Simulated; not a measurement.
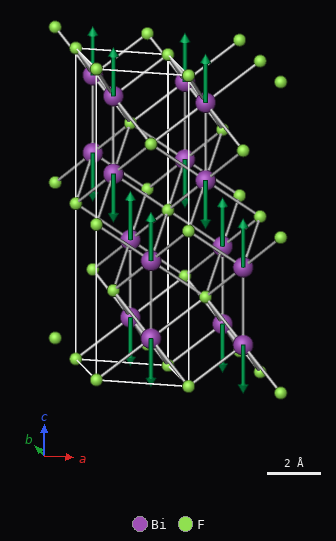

A relaxation of a crystal of BiF (a generated structure, set up in P6_3/mmc) (coarse preliminary run). The starting structure is drawn; green arrows show the displacements (the part carried along by the change of the cell is left out), 3 times their true length.

Style: ball-and-stick. Shown: the cell of the calculation, repeated 2 × 2 × 1 with one cell outlined, slightly off an axis.

Computed with DFT PBE, scalar-relativistic, plane waves, PAW.

Input file:
```yaml
crystal:
  lattice:
    - [3.65802734, 0.0, 0.0]
    - [-1.82901367, 3.16794461, 0.0]
    - [0.0, 0.0, 12.05385582]
  atoms:
    - { symbol: Bi, position: [0.33333333, 0.66666667, 0.875] }
    - { symbol: Bi, position: [0.66666667, 0.33333333, 0.125] }
    - { symbol: Bi, position: [0.66666667, 0.33333333, 0.375] }
    - { symbol: Bi, position: [0.33333333, 0.66666667, 0.625] }
    - { symbol: F, position: [0.66666667, 0.33333333, 0.75] }
    - { symbol: F, position: [0.0, 0.0, 0.0] }
    - { symbol: F, position: [0.33333333, 0.66666667, 0.25] }
    - { symbol: F, position: [0.0, 0.0, 0.5] }
basis:
  ecutwfc: 420
kpoints:
  mp_grid: { grid: [6, 6, 2] }
hamiltonian:
  xc: pbe
scf:
  occupations: { method: gaussian, width: 0.1 }
  lower_state_search: "off"
output:
  forces: true
  stress: true
  eigenvalues: true
relax:
  adjacent_minimum: "off"
  f_tol: 0.04
  max_steps: 70
  cell: { stress_tol: 0.4 }
```

Run as
```bash
dft run input.yaml --threads 1 --pin off --max-ram 2560MiB --backend cpu --events-out ev --progress --plain --runs-dir out
```

> Which element moves most?

Bismuth: up to 0.64 Å, against 0.00 Å for fluorine.

> Describe the change and its energy.

After 23 accepted moves (28 points after the start) the energy has fallen by 3.669 eV per cell of the calculation. The largest force component goes from 0.8 to 0.033 eV/Å. The pressure goes from 20.01 to 0.25 GPa. The line search rejected the trial step at point 8 of the run, counted from 0. At 4 points the geometry stayed and the basis and grid were re-selected for the new cell (energy shift of 0.336 eV per cell of the calculation at most each time). The largest moves relative to the cell, 0.64 Å, are those of Bi1, Bi2, Bi3 and Bi4. Bi1 goes along +c. F stays in place. The volume changes by +29.4 %, with a = b 3.658 → 5.081 Å (+38.9 %), c 12.054 → 8.086 Å (−32.9 %). Near-neighbour distances that change, for instance: Bi1–F7 4.520 → 2.394 Å, Bi1–F5 2.594 → 3.365 Å, Bi1–Bi2 3.680 → 3.027 Å, Bi1–F6 2.594 → 2.957 Å. New near contacts form: Bi1–F7 (4.52 → 2.39 Å), Bi2–F5 (4.52 → 2.39 Å), Bi3–F5 (4.52 → 2.39 Å), Bi4–F7 (4.52 → 2.39 Å). The space group stays P6_3/mmc (No. 194). Cost: 10 min on 1 thread of Intel(R) Xeon(R) Processor @ 2.50GHz (Skylake/Cascade Lake) (shared host), peak memory 0.51 GiB.
